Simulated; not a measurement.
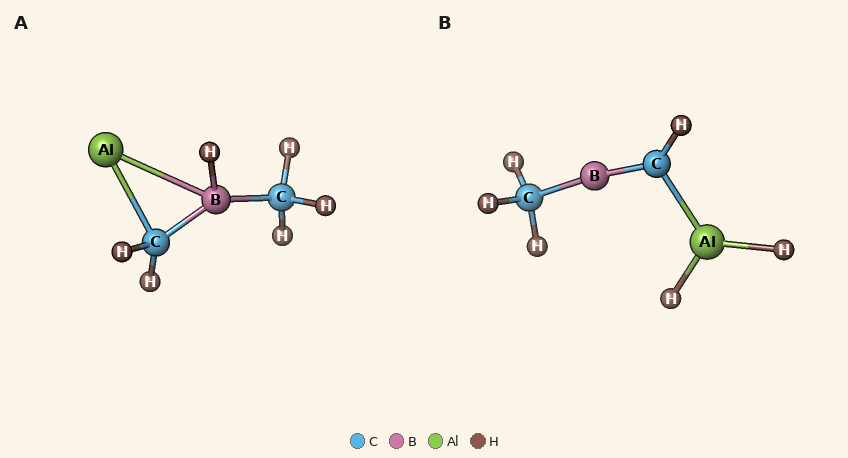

2 stationary structures of one formula. Geometries: PBE0-D4/def2-TZVP. Electronic energies: PBE-D4/def2-TZVPP, without zero-point energy. No frequency run is at hand to confirm each as a minimum. Each is one conformer, not always the lowest.

Rank them by energy, lowest first.

A is lowest; B lies 39.9 kJ/mol above it.

Cost: of two timed runs behind this (PBE-D4/def2-TZVPP; inputs of 10 atoms), the shorter needed 2.7 s of wall time and the longer 3 s, on 2 threads of Arm Neoverse V1. The hosts were shared, and the program was a development build.
